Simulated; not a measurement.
C2HBF (SMILES [C-]#CBF) (charge −1)

```xyz
5

C     1.5662   -1.8003   -0.1725
C     0.7893   -0.8229    0.0746
B    -0.1434    0.3081    0.2777
F    -0.2561    0.9854    1.4883
H    -0.9065    0.7716   -0.5692
```

Geometry: PBE-D3(BJ)/def2-SVPD.

Computed with isolated molecule in a Gaussian basis; Kohn-Sham density functional theory, functional PBE0.

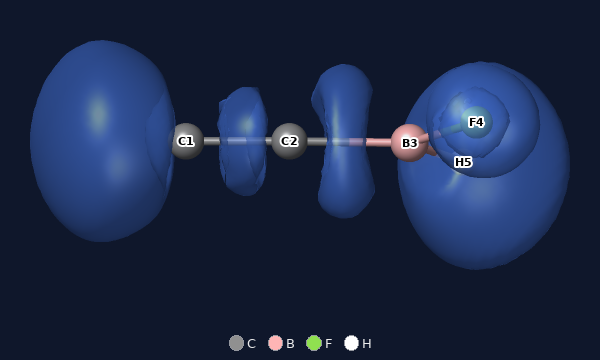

Figure 1. Isosurface of the ELF at 0.8 (blue), seen from one side. Core shells and regions of very low density are left out.

Q: Identify the bonds, lone pairs and shells in this picture.

A: The ELF exceeds this value in one region between bonded B–C atoms (shared pairs), one region between bonded C–C atoms (shared pairs), one region around a hydrogen nucleus, one region on F in which the atom's valence shell and bonds are merged and one lobe on C, pointing away from the bonds (lone pairs). Profiles from the grid: C–C (1.27 Å): the ELF peaks at about 0.90 between the atoms: a multiple bond. B–F (1.39 Å): the ELF peaks at about 0.85 between the atoms, as expected for a polar covalent bond.

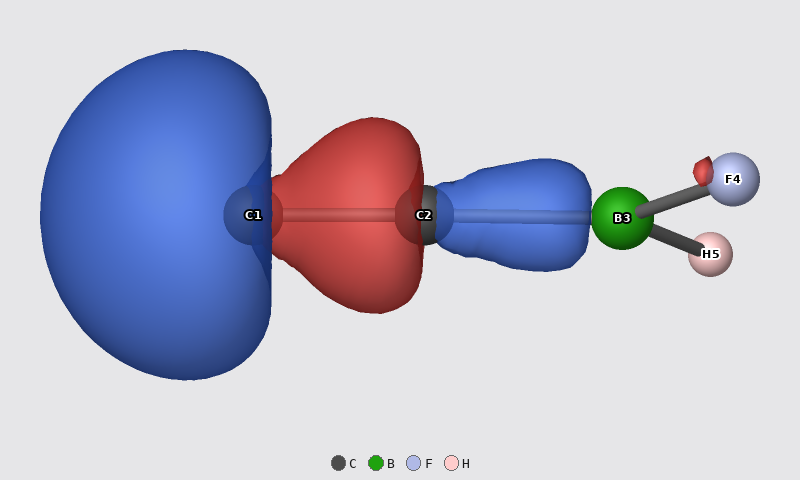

Figure 2. The HOMO−1 at ±0.15 Å⁻³ᐟ² (blue and red are the two phases), seen from one side.

Q: Where does this orbital lie, and at what energy?

A: It lies mainly on C1 (about 85 %) and C2 (about 15 %); it is symmetric in the molecular plane (an in-plane orbital: σ, lone-pair or in-plane π type). Its energy is −1.95 eV.

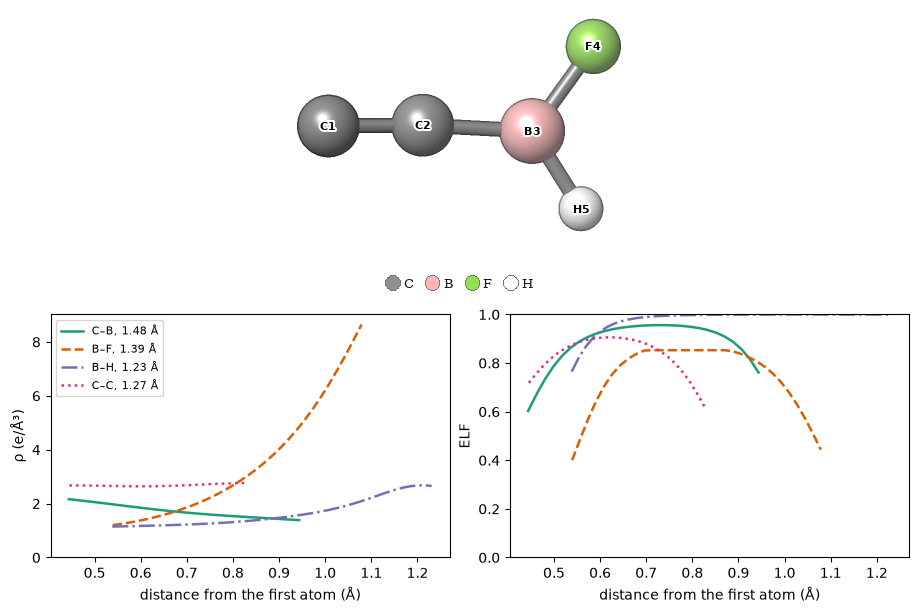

Figure 3. Total electron density and electron localisation function along straight lines between neighbouring atoms. The curves leave out the atomic cores. The structure is drawn too.

Q: What can be read from the curves?

A: C–B (1.48 Å): ρ at the midpoint is about 1.6 e/Å³; the ELF peaks at about 0.95 between the atoms; a covalent bond.
B–F (1.39 Å): ρ is about 1.8 e/Å³ halfway; the ELF peaks at about 0.85 between the atoms; a shared but strongly polarised pair.
B–H (1.23 Å): ρ is about 1.2 e/Å³ halfway; the ELF climbs to about 1 towards the hydrogen, as it does in any bond to H; an ordinary covalent bond to hydrogen.
C–C (1.27 Å): ρ is about 2.6 e/Å³ halfway; the ELF peaks at about 0.90 between the atoms; a multiple bond.

Run time: the run behind this (5 atoms in its input) took 4.2 s (wall time) on one thread of Arm Neoverse V1. Command: `dft run input.yaml --threads 1 --pin off --max-ram 2610MiB --events-out events.jsonl --progress --plain --runs-dir runs`. The host was shared, so the time is rough. The program was a development build.
